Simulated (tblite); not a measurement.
# Geometry relaxation, with input and output: C5H7FOSi

C5H7FOSi, computed with GFN2-xTB geometry optimisation, gas phase (tblite 0.8.0).

It belongs to a series of runs on one base structure; here: constitutional isomer.

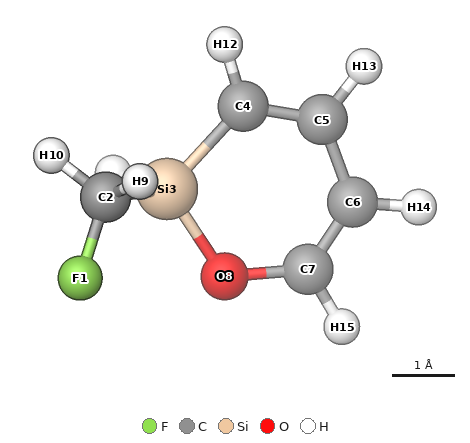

Figure 1. The input geometry (ball-and-stick view, seen at a tilt; atoms are numbered from 1 in the order of the input). Bond lengths as drawn: C–C 1.31 to 1.46 Å, C–F 1.38 Å, C–H 1.07 to 1.12 Å, C–O 1.37 Å, C–Si 1.83 Å, H–Si 1.48 Å and O–Si 1.74 Å.

The input:
```
{"job": {"kind": "relax", "xc": "GFN2-xTB", "basis": "xTB"}, "charge": 0, "multiplicity": 1}
F      2.820200     1.305800    -0.821400
C      2.426500     0.218900    -0.058900
Si     0.771600    -0.305300    -0.646900
C     -0.249200    -1.147900     0.615700
C     -1.459600    -0.730500     0.944500
C     -2.053200     0.430000     0.290100
C     -1.486300     1.167100    -0.635800
O     -0.235200     1.006900    -1.182100
H      2.446700     0.539800     1.002600
H      3.127000    -0.637500    -0.210000
H      0.897800    -1.256800    -1.778200
H      0.129500    -2.006100     1.124400
H     -2.001600    -1.292600     1.718300
H     -3.054600     0.698900     0.624300
H     -2.084100     2.017400    -1.008700
```

The first line tells a small driver script what to run in tblite; the rest is the geometry in Å.

Run as:
```bash
OMP_NUM_THREADS=1 python <driver script> task.json out
```

What the program printed:
```
step      E/eV     max force
  0    -674.16714    3.284
  1    -674.36576    1.839
  2    -674.45490    0.837
  3    -674.50682    0.610
  4    -674.54710    0.671
  5    -674.57117    0.416
  6    -674.58606    0.397
  7    -674.59883    0.325
  8    -674.60962    0.274
  9    -674.61721    0.171
 10    -674.62096    0.158
 11    -674.62388    0.149
 12    -674.62693    0.146
 13    -674.62968    0.134
 14    -674.63161    0.118
 15    -674.63294    0.113
 16    -674.63415    0.104
 17    -674.63524    0.075
 18    -674.63602    0.066
 19    -674.63653    0.066
 20    -674.63695    0.059
 21    -674.63739    0.062
 22    -674.63783    0.050
 23    -674.63822    0.062
 24    -674.63852    0.050
 25    -674.63877    0.046
 26    -674.63898    0.047
 27    -674.63918    0.042
 28    -674.63938    0.037
 29    -674.63960    0.049
 30    -674.63990    0.055
 31    -674.64031    0.053
 32    -674.64079    0.054
 33    -674.64126    0.049
 34    -674.64166    0.052
 35    -674.64209    0.053
 36    -674.64261    0.057
 37    -674.64315    0.064
 38    -674.64366    0.064
 39    -674.64421    0.071
 40    -674.64496    0.093
 41    -674.64607    0.095
 42    -674.64740    0.103
 43    -674.64863    0.076
 44    -674.64962    0.062
 45    -674.65024    0.114
 46    -674.65053    0.146
 47    -674.65188    0.090
 48    -674.65272    0.067
 49    -674.65352    0.079
 50    -674.65443    0.099
 51    -674.65504    0.174
 52    -674.65637    0.092
 53    -674.65691    0.059
 54    -674.65720    0.057
 55    -674.65770    0.067
 56    -674.65829    0.073
 57    -674.65889    0.070
 58    -674.65933    0.044
 59    -674.65969    0.055
 60    -674.65998    0.078
 61    -674.66042    0.069
 62    -674.66091    0.049
 63    -674.66138    0.043
 64    -674.66173    0.049
 65    -674.66211    0.057
 66    -674.66243    0.051
 67    -674.66272    0.043
 68    -674.66300    0.040
 69    -674.66335    0.055
 70    -674.66379    0.064
 71    -674.66439    0.069
 72    -674.66504    0.094
 73    -674.66604    0.065
 74    -674.66674    0.050
 75    -674.66696    0.033
 76    -674.66710    0.033
 77    -674.66724    0.027
 78    -674.66748    0.032
 79    -674.66760    0.028
 80    -674.66776    0.036
 81    -674.66788    0.045
 82    -674.66802    0.042
 83    -674.66816    0.033
 84    -674.66830    0.034
 85    -674.66842    0.035
 86    -674.66856    0.029
 87    -674.66872    0.041
 88    -674.66886    0.039
 89    -674.66901    0.034
 90    -674.66916    0.031
 91    -674.66926    0.032
 92    -674.66935    0.031
 93    -674.66944    0.026
 94    -674.66951    0.025
 95    -674.66959    0.029
 96    -674.66972    0.038
 97    -674.66991    0.047
 98    -674.67010    0.057
 99    -674.67013    0.057
100    -674.67042    0.047
101    -674.67061    0.054
102    -674.67099    0.075
103    -674.67136    0.059
104    -674.67161    0.170
105    -674.67259    0.057
106    -674.67381    0.072
107    -674.65806    0.784
108    -674.67521    0.065
109    -674.67590    0.044
110    -674.65989    0.796
111    -674.67668    0.024
112    -674.67731    0.020
113    -674.66476    0.698
114    -674.67802    0.018
115    -674.67861    0.026
116    -674.66501    0.709
117    -674.67921    0.029
118    -674.67969    0.042
119    -674.66550    0.698
120    -674.68023    0.045
121    -674.68067    0.055
122    -674.66628    0.715
123    -674.68122    0.056
124    -674.68166    0.065
125    -674.66738    0.714
126    -674.68228    0.066
127    -674.68277    0.074
128    -674.66811    0.752
129    -674.68351    0.073
130    -674.68407    0.082
131    -674.66895    0.771
132    -674.68496    0.080
133    -674.68563    0.089
134    -674.67300    0.762
135    -674.68674    0.084
136    -674.68754    0.097
137    -674.67551    0.746
138    -674.68880    0.094
139    -674.68966    0.105
140    -674.68064    0.713
141    -674.69115    0.095
142    -674.69209    0.112
143    -674.68640    0.599
144    -674.69380    0.111
145    -674.69476    0.120
146    -674.69347    0.480
147    -674.69684    0.103
148    -674.69772    0.124
149    -674.69742    0.344
150    -674.70006    0.105
151    -674.70085    0.091
152    -674.70183    0.224
153    -674.70288    0.067
154    -674.70338    0.041
155    -674.70383    0.141
156    -674.70454    0.054
157    -674.70498    0.038
158    -674.70470    0.225
159    -674.70643    0.065
160    -674.70692    0.047
161    -674.70715    0.121
162    -674.70767    0.034
163    -674.70784    0.036
164    -674.70843    0.038
165    -674.70863    0.040
166    -674.70907    0.043
167    -674.70933    0.036
168    -674.70957    0.025
169    -674.70970    0.020
170    -674.70977    0.022
171    -674.70981    0.026
172    -674.70986    0.016
173    -674.70992    0.012
174    -674.70997    0.014
175    -674.71000    0.011
176    -674.71002    0.010
177    -674.71004    0.010
178    -674.71007    0.014
179    -674.71011    0.013
180    -674.71014    0.015
181    -674.71018    0.016
182    -674.71025    0.022
183    -674.71033    0.029
184    -674.71043    0.032
185    -674.71051    0.028
186    -674.71058    0.021
187    -674.71064    0.030
188    -674.71069    0.017
189    -674.71074    0.018
190    -674.71078    0.016
191    -674.71083    0.013
192    -674.71087    0.014
193    -674.71091    0.012
194    -674.71094    0.010
195    -674.71096    0.009
```

Trajectory as extended XYZ (Å, eV, eV/Å), 7 of the 196 frames kept, from step=0 to step=195:
```
15
Properties=species:S:1:pos:R:3:forces:R:3 step=0 energy=-674.16714
F     2.8202    1.3058   -0.8214    0.4630  -0.2810   0.2210
C     2.4265    0.2189   -0.0589    1.3170   0.3270   0.6400
Si    0.7716   -0.3053   -0.6469   -2.5750   0.5160  -1.9720
C    -0.2492   -1.1479    0.6157    0.4770  -0.4700   0.4760
C    -1.4596   -0.7305    0.9445   -0.8900   0.3800   0.1020
C    -2.0532    0.4300    0.2901   -0.9310  -1.3040   1.6520
C    -1.4863    1.1671   -0.6358    0.9730   0.9940  -1.3200
O    -0.2352    1.0069   -1.1821   -0.2420  -1.0590   1.1720
H     2.4467    0.5398    1.0026    0.2230  -0.1040  -0.4790
H     3.1270   -0.6375   -0.2100   -0.1010   0.8920   0.1170
H     0.8978   -1.2568   -1.7782    0.0700   0.3380  -0.0570
H     0.1295   -2.0061    1.1244    0.2590  -0.4330   0.2340
H    -2.0016   -1.2926    1.7183   -0.1190   0.5680  -0.4430
H    -3.0546    0.6989    0.6243    0.2550  -0.0270  -0.1490
H    -2.0841    2.0174   -1.0087    0.8230  -0.3370  -0.1920
15
Properties=species:S:1:pos:R:3:forces:R:3 step=32 energy=-674.64079
F     2.8887    1.2643   -0.8831    0.0130  -0.0150   0.0150
C     2.4198    0.2430   -0.0815   -0.0070  -0.0170  -0.0060
Si    0.7083   -0.3757   -0.6931    0.0360   0.0170  -0.0330
C    -0.2649   -1.2224    0.6563    0.0170  -0.0110  -0.0160
C    -1.4839   -0.7463    0.9596    0.0160   0.0080  -0.0120
C    -2.0835    0.3931    0.3161   -0.0140   0.0470  -0.0120
C    -1.4597    1.1474   -0.5978    0.0050  -0.0020   0.0040
O    -0.2230    0.9321   -1.0535    0.0070  -0.0420   0.0060
H     2.4080    0.6311    0.9415    0.0100   0.0330  -0.0280
H     3.1654   -0.5531   -0.1388    0.0110   0.0000   0.0210
H     0.8881   -1.1059   -1.9540   -0.0230   0.0090   0.0230
H     0.1067   -2.0787    1.1967    0.0190  -0.0290   0.0210
H    -2.0743   -1.2090    1.7414   -0.0130  -0.0200  -0.0130
H    -3.0815    0.6674    0.6135   -0.0470   0.0260   0.0060
H    -1.9186    2.0206   -1.0452   -0.0310  -0.0040   0.0210
15
Properties=species:S:1:pos:R:3:forces:R:3 step=65 energy=-674.66211
F     3.1386    0.7820   -1.1733    0.0050  -0.0270   0.0270
C     2.4316    0.2923   -0.0909    0.0040   0.0120   0.0260
Si    0.7153   -0.3366   -0.6775   -0.0160   0.0040   0.0450
C    -0.2765   -1.2561    0.6118    0.0000  -0.0060   0.0160
C    -1.5099   -0.8142    0.9143    0.0000   0.0030  -0.0110
C    -2.1026    0.3718    0.3514    0.0070  -0.0110  -0.0010
C    -1.4667    1.1783   -0.5078    0.0190   0.0150   0.0130
O    -0.2315    0.9783   -0.9749    0.0090   0.0290  -0.0140
H     2.3845    1.1080    0.6358   -0.0100   0.0020  -0.0040
H     3.0431   -0.5091    0.3303   -0.0110   0.0050  -0.0170
H     0.9193   -1.0195   -1.9558   -0.0370  -0.0150  -0.0410
H     0.0852   -2.1472    1.1029    0.0090   0.0010  -0.0130
H    -2.1218   -1.3473    1.6340    0.0320   0.0180  -0.0100
H    -3.1003    0.6368    0.6630    0.0080  -0.0110  -0.0020
H    -1.9127    2.0905   -0.8854   -0.0200  -0.0170  -0.0160
15
Properties=species:S:1:pos:R:3:forces:R:3 step=98 energy=-674.67010
F     3.3058    0.4008   -1.1441   -0.0220  -0.0090   0.0300
C     2.4224    0.2963   -0.0848    0.0520  -0.0050  -0.0240
Si    0.7028   -0.2826   -0.7123    0.0020  -0.0150   0.0090
C    -0.2492   -1.2524    0.5690   -0.0020  -0.0020   0.0020
C    -1.4844   -0.8378    0.8972   -0.0090  -0.0070  -0.0120
C    -2.1077    0.3416    0.3539   -0.0060  -0.0080   0.0010
C    -1.4874    1.1967   -0.4686    0.0090   0.0170   0.0300
O    -0.2392    1.0542   -0.9245    0.0040   0.0060   0.0050
H     2.4066    1.2789    0.3963   -0.0030  -0.0370  -0.0130
H     2.8715   -0.4243    0.6048   -0.0120   0.0460  -0.0180
H     0.8532   -0.9140   -2.0263    0.0140   0.0120   0.0180
H     0.1454   -2.1363    1.0479   -0.0050  -0.0030  -0.0110
H    -2.0704   -1.3866    1.6256    0.0000   0.0110  -0.0070
H    -3.1174    0.5640    0.6588   -0.0030   0.0080   0.0110
H    -1.9564    2.1095   -0.8149   -0.0200  -0.0150  -0.0220
15
Properties=species:S:1:pos:R:3:forces:R:3 step=130 energy=-674.68407
F     3.3954   -0.0618   -1.0297   -0.0500   0.0080   0.0650
C     2.4413    0.3400   -0.1109    0.0460   0.0180  -0.0100
Si    0.7056   -0.2433   -0.6884    0.0050   0.0020  -0.0050
C    -0.2592   -1.2882    0.5231    0.0020  -0.0010  -0.0010
C    -1.5001   -0.8942    0.8568    0.0000  -0.0010  -0.0050
C    -2.1197    0.3125    0.3737    0.0000   0.0030  -0.0080
C    -1.4846    1.2223   -0.3755    0.0070  -0.0010   0.0080
O    -0.2180    1.1222   -0.7910   -0.0070  -0.0180  -0.0170
H     2.5142    1.4304   -0.0511    0.0160  -0.0540  -0.0020
H     2.7553   -0.0848    0.8473   -0.0350   0.0300  -0.0460
H     0.8370   -0.8078   -2.0353   -0.0100   0.0140   0.0020
H     0.1266   -2.2027    0.9484    0.0050   0.0020   0.0040
H    -2.0994   -1.4864    1.5385    0.0140  -0.0050   0.0040
H    -3.1395    0.5069    0.6646    0.0000   0.0020  -0.0020
H    -1.9594    2.1431   -0.6923    0.0080   0.0010   0.0120
15
Properties=species:S:1:pos:R:3:forces:R:3 step=162 energy=-674.70767
F     3.3586   -0.5686   -0.5553    0.0100   0.0270   0.0100
C     2.4393    0.3725   -0.1309   -0.0020  -0.0130   0.0210
Si    0.6951   -0.1599   -0.7170   -0.0040   0.0040   0.0110
C    -0.2315   -1.3009    0.4333   -0.0070  -0.0050   0.0070
C    -1.4764   -0.9532    0.8004   -0.0150  -0.0070  -0.0030
C    -2.1230    0.2709    0.4015    0.0070  -0.0020  -0.0230
C    -1.5059    1.2472   -0.2759    0.0090  -0.0160  -0.0010
O    -0.2373    1.2027   -0.6990    0.0070   0.0050  -0.0170
H     2.7575    1.3266   -0.5573   -0.0070  -0.0120  -0.0180
H     2.5452    0.4292    0.9561   -0.0090   0.0030  -0.0120
H     0.7923   -0.6293   -2.1040    0.0000   0.0150  -0.0080
H     0.1832   -2.2270    0.8015   -0.0050  -0.0140  -0.0010
H    -2.0576   -1.5996    1.4474    0.0070  -0.0010   0.0120
H    -3.1486    0.4158    0.7015    0.0140   0.0310   0.0000
H    -1.9952    2.1816   -0.5243   -0.0050  -0.0170   0.0220
15
Properties=species:S:1:pos:R:3:forces:R:3 step=195 energy=-674.71096
F     3.3594   -0.5824   -0.4090    0.0020   0.0000  -0.0020
C     2.4182    0.3886   -0.1255   -0.0030   0.0030  -0.0010
Si    0.6950   -0.1792   -0.7438   -0.0030  -0.0030   0.0030
C    -0.2382   -1.3275    0.3951   -0.0020   0.0010   0.0060
C    -1.4693   -0.9651    0.7949    0.0000   0.0040   0.0000
C    -2.1021    0.2762    0.4296    0.0000   0.0050  -0.0070
C    -1.4933    1.2424   -0.2690    0.0050   0.0000   0.0010
O    -0.2445    1.1794   -0.7419    0.0050   0.0010   0.0000
H     2.7570    1.2971   -0.6294    0.0020   0.0000  -0.0020
H     2.4689    0.5547    0.9541   -0.0030  -0.0010   0.0020
H     0.8141   -0.6282   -2.1355   -0.0020  -0.0010   0.0030
H     0.1652   -2.2692    0.7360    0.0000  -0.0010  -0.0050
H    -2.0465   -1.6120    1.4451    0.0040  -0.0020  -0.0020
H    -3.1106    0.4480    0.7700   -0.0010  -0.0020   0.0030
H    -1.9777    2.1852   -0.4925   -0.0030  -0.0020   0.0000
```

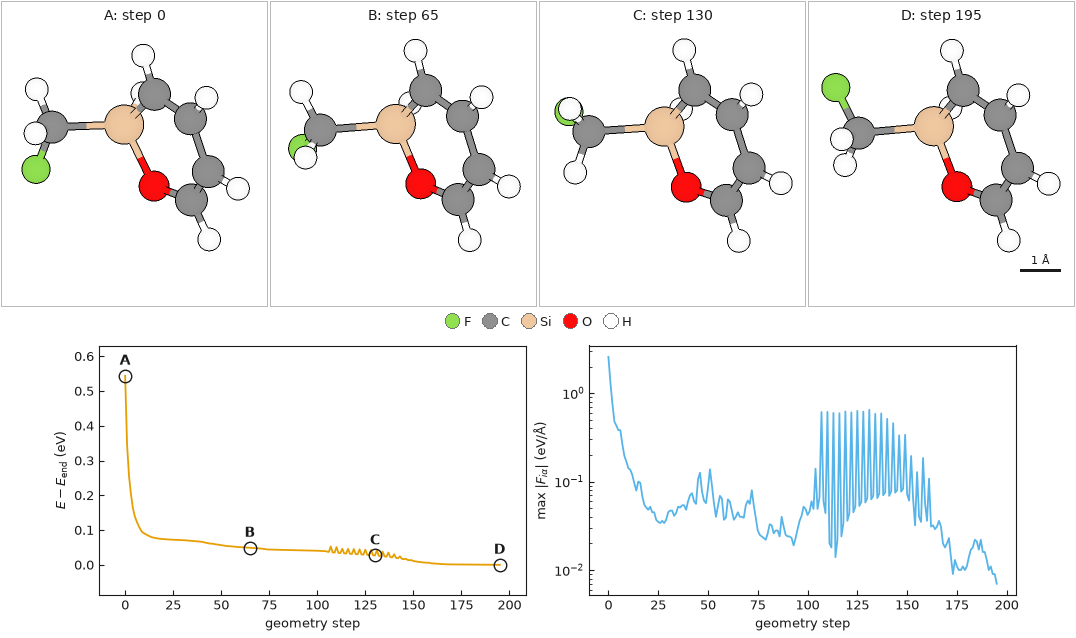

Figure 2. Frames of the relaxation (ball-and-stick view, seen at a tilt) above the curves, on which the letters mark them (steps are counted from 0).

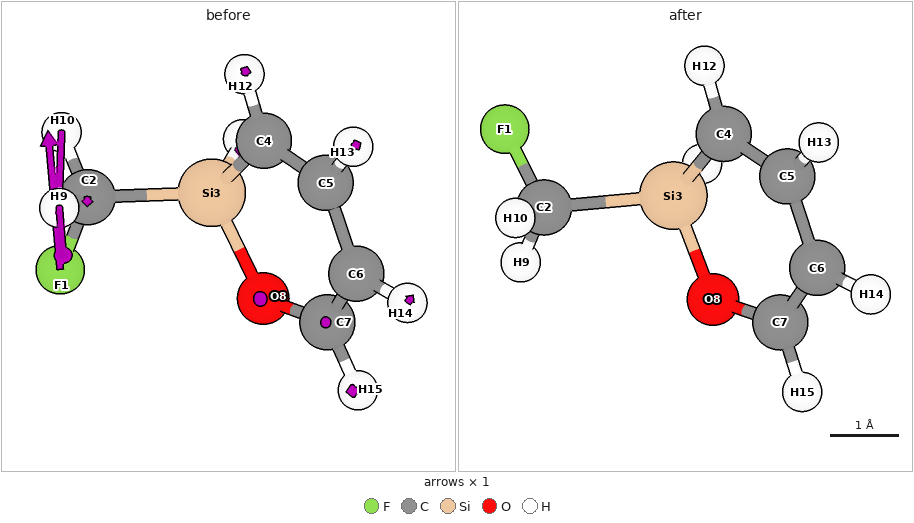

Figure 3. Before (left) and after (right) the relaxation, at one scale (ball-and-stick view, seen at a tilt). The pink arrows give the displacements, at true length. The energy falls by 0.544 eV in 195 geometry steps. The largest force component goes from 2.6 to 0.007 eV/Å. The atom that moves furthest after the best rigid fit is F1 (2.10 Å). Largest moves by element: F 2.10 Å, H 1.90 Å, O 0.28 Å, C 0.17 Å, Si 0.08 Å. Among the contacts that change: Si3–O8 1.738 → 1.652 Å, C2–Si3 1.833 → 1.917 Å, Si3–C4 1.829 → 1.867 Å, C7–O8 1.375 → 1.337 Å. Among the angles that change: C4–Si3–H11 106.2° → 115.5°, C2–Si3–O8 113.9° → 105.5°, C6–C7–H15 115.9° → 122.2°. (Atoms are counted from 1 in the order of the input.)

Summary:

| quantity | value |
| --- | --- |
| outcome | converged |
| total energy | −674.7110 eV |
| hardware | 1 CPU thread, shared host |
| wall time | 3.9 s |
| peak memory | 0.18 GiB |

Hardware used: one thread of Intel Xeon at 2.5 GHz. The machine was shared with other jobs.
